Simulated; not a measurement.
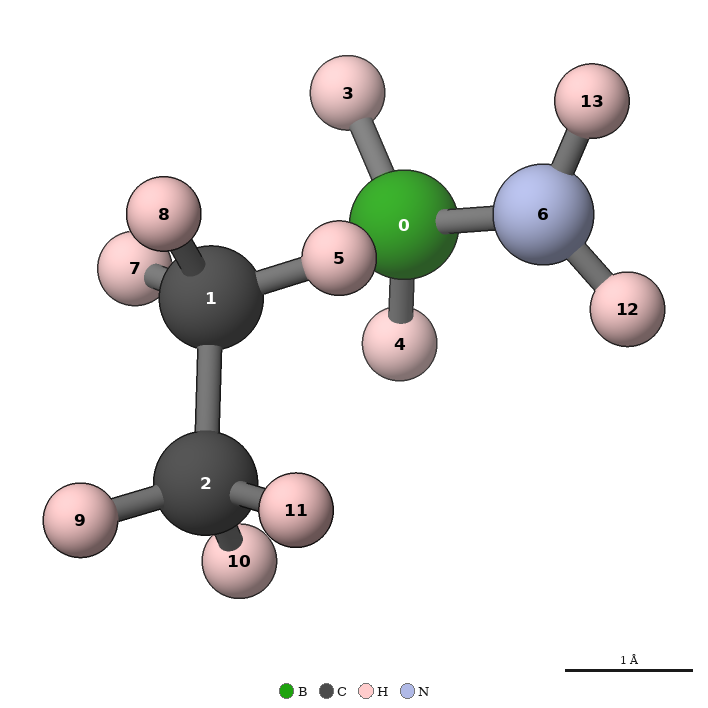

Starting geometry of the run. Atoms are numbered from 0, in the order of the input.

Input file:

```yaml
crystal:
  periodic: [false, false, false]
  atoms:
    - {symbol: B, position_ang: [0.170108, 1.275547, -0.225762]}
    - {symbol: C, position_ang: [0.609808, -0.510907, 0.526432]}
    - {symbol: C, position_ang: [-0.565348, -1.368168, 0.919507]}
    - {symbol: H, position_ang: [1.232198, 1.826981, -0.054104]}
    - {symbol: H, position_ang: [-0.708745, 1.545955, 0.568651]}
    - {symbol: H, position_ang: [0.377592, -0.104843, -0.437332]}
    - {symbol: N, position_ang: [-0.197005, 0.930838, -1.625665]}
    - {symbol: H, position_ang: [1.002196, 0.070760, 1.378218]}
    - {symbol: H, position_ang: [1.467451, -1.057590, 0.142900]}
    - {symbol: H, position_ang: [-0.261639, -2.168632, 1.590245]}
    - {symbol: H, position_ang: [-1.338197, -0.773875, 1.415444]}
    - {symbol: H, position_ang: [-1.011166, -1.814121, 0.029486]}
    - {symbol: H, position_ang: [-1.170192, 0.890288, -1.868390]}
    - {symbol: H, position_ang: [0.392740, 1.257868, -2.359730]}
basis:
  gaussian: {orbitals: def2-TZVP}
hamiltonian: {xc: pbe0, dispersion: d4}
relax: {f_tol: 0.005, max_steps: 200}
```

Command:

```sh
dft run in.yaml --threads 4 --pin off --events-out ev --progress --plain --max-ram 9574MiB
```

Result (its end):

```
1124 factors; their error is unknown
mean field -4400.44734486 eV, -161.7134571933 hartree, gradient 2.2e-5 eV, S^2 0.000000; 1 other end points of the search recorded, 0 dependent functions left out
the calculation of the forces begins
reference -4400.44738166 eV, -161.7134585458 hartree; 17, 17 occupied and 167, 167 virtual orbitals, 1124 factors
Total energy: -4400.59152696 eV, -161.7187557876 hartree
Atom 0 at     0.028107     2.049330    -0.502407 Å, force    -0.000602     0.000297     0.000876 eV/Å
Atom 1 at     0.916021    -1.143981     0.766362 Å, force     0.000013     0.000400     0.000305 eV/Å
Atom 2 at    -0.534699    -1.582986     0.851959 Å, force     0.000026    -0.000384    -0.000339 eV/Å
Atom 3 at     1.164725     2.423914    -0.521506 Å, force    -0.000201     0.000023    -0.000094 eV/Å
Atom 4 at    -0.630074     2.073500     0.497303 Å, force     0.000421    -0.000224    -0.000424 eV/Å
Atom 5 at     1.198680    -0.903818    -0.261233 Å, force    -0.000001     0.000103    -0.000370 eV/Å
Atom 6 at    -0.544019     1.576817    -1.672006 Å, force     0.000344    -0.000118    -0.000716 eV/Å
Atom 7 at     1.098050    -0.252485     1.371463 Å, force    -0.000120    -0.000636    -0.000255 eV/Å
Atom 8 at     1.591749    -1.926248     1.120840 Å, force     0.000269    -0.000172     0.000338 eV/Å
Atom 9 at    -0.818282    -1.826566     1.878694 Å, force     0.000076    -0.000146     0.000482 eV/Å
Atom 10 at    -1.206692    -0.794594     0.504944 Å, force    -0.000379     0.000286    -0.000412 eV/Å
Atom 11 at    -0.720917    -2.469567     0.240634 Å, force     0.000219     0.000460     0.000220 eV/Å
Atom 12 at    -1.492756     1.247419    -1.728233 Å, force     0.000696     0.000639    -0.000123 eV/Å
Atom 13 at    -0.050095     1.529368    -2.546915 Å, force    -0.000761    -0.000526     0.000512 eV/Å
Dipole moment:    -0.158917    -0.129240    -0.342507 e Å
```

The PBE0-D4/def2-TZVP run behind this (14 atoms in its input) took 3.5 min of wall time on 4 threads of AMD EPYC. The host was shared with other jobs. The program was a development build.
